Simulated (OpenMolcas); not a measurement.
## Excited-state calculation of Si₂H₄F₂ (part 1 of 3)

- system: Si₂H₄F₂
- method: CASSCF/ANO-RCC-VDZP, DKH2 (OpenMolcas 26.06)

The geometry comes from this level: PBE0-D4/def2-TZVP.

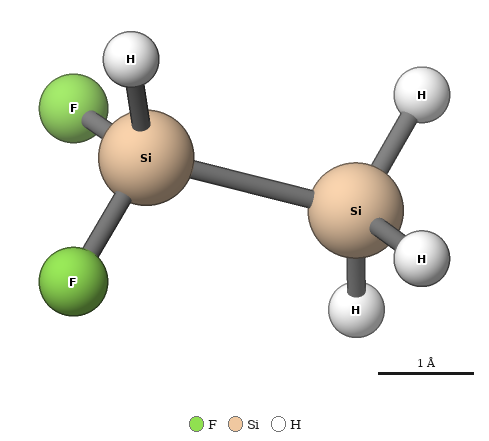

The input geometry (ball-and-stick view, seen at a tilt).

Input file
```
&gateway
  coord
  8
  bohr
  F      1.83662482    -1.97740942     3.26828133
  Si     2.00651120    -0.60565722     0.59337400
  F      3.05889968    -2.63144363    -1.37005144
  Si    -2.03183353     0.70448990    -0.65554599
  H      3.93252007     1.41502692     0.81598374
  H     -3.01449111     2.55547664     1.21490493
  H     -1.85797873     1.93753620    -3.17341708
  H     -3.75620862    -1.50573378    -0.79878723
  basis
  ANO-RCC-VDZP
  group
  NoSym
  ricd

&seward

&rasscf
  fileorb
  $CurrDir/step2.RasOrb
  spin
  1
  nactel
  2 0 0
  inactive
  24
  ras2
  2
  ciroot
  3 3 1
  orblisting
  Few
  orbappear
  Compact

&rassi
  nrofjobiphs
  1 all
```

Run as:
```bash
export MOLCAS_MEM=1860
pymolcas step8.inp > step8.log
```

Output
```
--- Start Module: gateway ---

                                              &GATEWAY

                       available to each process: 1.9 GB of memory, 1 thread

++    Symmetry information:
      ---------------------

                    Character Table for C1

                             E
                    a        1  x, y, xy, Rz, z, xz, Ry, yz, Rx, I
--

++    Basis set information:
      ----------------------

      Basis set label: F.ANO-RCC...3S2P1D.

      Electronic valence basis set:
      ------------------
      Associated Effective Charge   9.000000 au
      Associated Actual Charge      9.000000 au
      Nuclear Model: Point charge

      Shell  nPrim  nBasis  Cartesian Spherical Contaminant
         s      14       3        X
         p       9       2        X
         d       4       1                 X

      Basis set label: SI.ANO-RCC...4S3P1D.

      Electronic valence basis set:
      ------------------
      Associated Effective Charge  14.000000 au
      Associated Actual Charge     14.000000 au
      Nuclear Model: Point charge

      Shell  nPrim  nBasis  Cartesian Spherical Contaminant
         s      17       4        X
         p      12       3        X
         d       5       1                 X

      Basis set label: F.ANO-RCC...3S2P1D.

      Electronic valence basis set:
      ------------------
      Associated Effective Charge   9.000000 au
      Associated Actual Charge      9.000000 au
      Nuclear Model: Point charge

      Shell  nPrim  nBasis  Cartesian Spherical Contaminant
         s      14       3        X
         p       9       2        X
         d       4       1                 X

      Basis set label: SI.ANO-RCC...4S3P1D.

      Electronic valence basis set:
      ------------------
      Associated Effective Charge  14.000000 au
      Associated Actual Charge     14.000000 au
      Nuclear Model: Point charge

      Shell  nPrim  nBasis  Cartesian Spherical Contaminant
         s      17       4        X
         p      12       3        X
         d       5       1                 X

      Basis set label: H.ANO-RCC...2S1P.

      Electronic valence basis set:
      ------------------
      Associated Effective Charge   1.000000 au
      Associated Actual Charge      1.000000 au
      Nuclear Model: Point charge

      Shell  nPrim  nBasis  Cartesian Spherical Contaminant
         s       8       2        X
         p       4       1        X
--

++    Molecular structure info:
      -------------------------

                    ************************************************
                    **** Cartesian Coordinates / bohr, angstrom ****
                    ************************************************

     Center  Label                x              y              z                     x              y              z
        1      F1               1.836625      -1.977409       3.268281              0.971900      -1.046400       1.729500
        2      SI2              2.006511      -0.605657       0.593374              1.061800      -0.320500       0.314000
        3      F3               3.058900      -2.631444      -1.370051              1.618700      -1.392500      -0.725000
        4      SI4             -2.031834       0.704490      -0.655546             -1.075200       0.372800      -0.346900
        5      H5               3.932520       1.415027       0.815984              2.081000       0.748800       0.431800
        6      H6              -3.014491       2.555477       1.214905             -1.595200       1.352300       0.642900
        7      H7              -1.857979       1.937536      -3.173417             -0.983200       1.025300      -1.679300
        8      H8              -3.756209      -1.505734      -0.798787             -1.987700      -0.796800      -0.422700

                    ***************************************
                    *    InterNuclear Distances / bohr    *
                    ***************************************

               1 F1            2 SI2           3 F3            4 SI4           5 H5            6 H6
    1 F1       0.000000
    2 SI2      3.010929        0.000000
    3 F3       4.841059        3.011042        0.000000
    4 SI4      6.128130        4.425440        6.128176        0.000000
    5 H5       4.681364        2.800398        4.681441        6.184155        0.000000
    6 H6       6.949585        5.965696        8.394773        2.808977        7.051293        0.000000
    7 H7       8.394782        5.965805        6.950065        2.808968        7.051114        4.580037
    8 H8       6.931328        5.996431        6.931036        2.806969        8.381818        4.593314

               7 H7            8 H8
    7 H7       0.000000
    8 H8       4.593283        0.000000

                    *******************************************
                    *    InterNuclear Distances / angstrom    *
                    *******************************************

               1 F1            2 SI2           3 F3            4 SI4           5 H5            6 H6
    1 F1       0.000000
    2 SI2      1.593315        0.000000
    3 F3       2.561778        1.593375        0.000000
    4 SI4      3.242867        2.341842        3.242891        0.000000
    5 H5       2.477271        1.481907        2.477312        3.272514        0.000000
    6 H6       3.677562        3.156911        4.442323        1.486447        3.731383        0.000000
    7 H7       4.442328        3.156968        3.677816        1.486442        3.731289        2.423651
    8 H8       3.667901        3.173175        3.667747        1.485384        4.435467        2.430677

               7 H7            8 H8
    7 H7       0.000000
    8 H8       2.430661        0.000000

                    **************************************
                    *    Valence Bond Angles / degree    *
                    **************************************
                          Atom centers                 Phi
                      6 H6       4 SI4      7 H7       109.22
                      6 H6       4 SI4      8 H8       109.75
                      7 H7       4 SI4      8 H8       109.75
--

            Nuclear Potential Energy            227.31629329 au

--- Stop Module: gateway /rc=_RC_ALL_IS_WELL_ ---
--- Module gateway spent 1 second ---

--- Start Module: seward ---

                                              &SEWARD

                       available to each process: 1.9 GB of memory, 1 thread

               SEWARD will generate:
                  Multipole Moment integrals up to order  2
                  Kinetic Energy integrals
                  Nuclear Attraction integrals (point charge)
                  One-Electron Hamiltonian integrals
                  Velocity integrals
                  Relativistic Douglas-Kroll-Hess integrals:
                    - Parametrization         : EXP
                    - DKH order of Hamiltonian: 2
                    - DKH order of Properties : 0
                         - multipole moment operators
                         - electric potential operators
                         - contact operators
                  Orbital angular momentum around (  0.8937  -0.8201   0.3303 )
                  Velocity quadrupole around (  0.8937  -0.8201   0.3303 )
                  Atomic mean-field integrals
                  RI decomposed two-electron repulsion integrals stored Cholesky style
                   - acCD auxiliary basis
                   - CD Threshold:   1.00E-04

                   Integrals are discarded if absolute value <: 1.00E-14
                   Integral cutoff threshold is set to       <: 1.00E-16

            Nuclear Potential Energy            227.31629329 au

      Basis set specifications :
      Symmetry species         a
      Basis functions           84

--- Stop Module: seward /rc=_RC_ALL_IS_WELL_ ---
--- Module seward spent 2 seconds ---

--- Start Module: rasscf ---

                                              &RASSCF

                       available to each process: 1.9 GB of memory, 1 thread

      Header of the ONEINT file:
      --------------------------

      OrdInt status: non-squared

      Cartesian coordinates in angstrom:
      -----------------------------------------------------
      No.  Label        X            Y            Z
      -----------------------------------------------------
       1   F1         0.97190000  -1.04640000   1.72950000
       2   SI2        1.06180000  -0.32050000   0.31400000
       3   F3         1.61870000  -1.39250000  -0.72500000
       4   SI4       -1.07520000   0.37280000  -0.34690000
       5   H5         2.08100000   0.74880000   0.43180000
       6   H6        -1.59520000   1.35230000   0.64290000
       7   H7        -0.98320000   1.02530000  -1.67930000
       8   H8        -1.98770000  -0.79680000  -0.42270000
      -----------------------------------------------------
      Nuclear repulsion energy =  227.31629329

++    Wave function specifications:
      -----------------------------

      Number of closed shell electrons          48
      Number of electrons in active shells       2
      Max number of holes in RAS1 space          0
      Max nr of electrons in RAS3 space          0
      Number of inactive orbitals               24
      Number of active orbitals                  2
      Number of secondary orbitals              58
      Spin quantum number                      0.0
      State symmetry                             1
--

++    Orbital specifications:
      -----------------------

      Symmetry species                           1
                                                 a
      Frozen orbitals                            0
      Inactive orbitals                         24
      Active orbitals                            2
      RAS1 orbitals                              0
      RAS2 orbitals                              2
      RAS3 orbitals                              0
      Secondary orbitals                        58
      Deleted orbitals                           0
      Number of basis functions                 84
--

++    CI expansion specifications:
      ----------------------------

      Number of CSFs                             3
      Number of spin combinations                3
      Number of determinants                     4
      Number of root(s) required                 3
      Root chosen for geometry opt.              3
      CI roots used                              1     2     3
      weights                                0.333 0.333 0.333
      highest root included in the CI            3
      max. size of the explicit Hamiltonian      3
--

++    Optimization specifications:
      ----------------------------

      RASSCF algorithm: LK RI/DF
      Maximum number of macro iterations       200
      Maximum number of SX iterations          100
      Threshold for RASSCF energy            1.000E-08
      Threshold for max MO rotation          1.000E-01
      Threshold for max BLB element          1.000E-04
      Level shift parameter                  5.000E-01
      Make Quasi-Newton update
--

      The MO-coefficients are taken from the file:
      step2.RasOrb
      Title: RASSCF average (pseudo-natural) orbitals

      Total molecular charge    0.00

      ************************************************************************************************************************
      *                                            Wave function control section                                             *
      ************************************************************************************************************************

                                         RASSCF iterations: Energy and convergence statistics
                                         ----------------------------------------------------

          iter iter root      energy       change     param      element    value   shift minimum  type update hh:mm:ss
 Nr of preliminary CI iterations:   1
        1   1    3    0  -780.35876459    0.00E+00   8.20E-06   23  28 1  7.84E-06   0.28   0.00    SX    NO    0:00:00
        2   1    3    0  -780.35876459   -6.16E-10  -7.50E-06   24  25 1 -5.18E-06   0.28   0.00    SX    NO    0:00:00
        3   1    3    0  -780.35876459   -2.60E-10  -6.70E-06   24  25 1 -4.60E-06   0.28   0.00    SX    NO    0:00:00
        4   1    3    0  -780.35876459   -1.49E-10  -5.80E-06   24  25 1 -3.97E-06   0.28   0.00    SX    NO    0:00:00
      Convergence after  4 iterations
        5   1    3    0  -780.35876459   -1.07E-10  -5.80E-06   24  25 1 -3.40E-06   0.28   0.00    SX    NO    0:00:00

      ************************************************************************************************************************
                                                      Wave function printout:
                       occupation of active orbitals, and spin coupling of open shells (u,d: Spin up or down)
      ************************************************************************************************************************

      Note: transformation to natural orbitals
      has been made, which may change the order of the CSFs.

      printout of CI-coefficients larger than  0.05 for root  1
      energy=    -780.664865
      conf/sym  11     Coeff  Weight
             1  20   0.67352 0.45363
             2  ud   0.68650 0.47128
             3  02   0.27403 0.07509

      printout of CI-coefficients larger than  0.05 for root  2
      energy=    -780.356379
      conf/sym  11     Coeff  Weight
             1  20  -0.65815 0.43316
             2  ud   0.38822 0.15071
             3  02   0.64508 0.41612

      printout of CI-coefficients larger than  0.05 for root  3
      energy=    -780.055050
      conf/sym  11     Coeff  Weight
             1  20   0.33646 0.11321
             2  ud  -0.61482 0.37801
             3  02   0.71329 0.50879

      Natural orbitals and occupation numbers for root  1
      sym 1:   1.994769   0.005231

      Natural orbitals and occupation numbers for root  2
      sym 1:   1.018492   0.981508

      Natural orbitals and occupation numbers for root  3
      sym 1:   0.005213   1.994787
```

Time and hardware: the OpenMolcas run behind this (8 atoms in its input) took 6.9 s on one thread of AMD EPYC 7R43 (Zen 3). The host was shared with other jobs, which can slow a run.
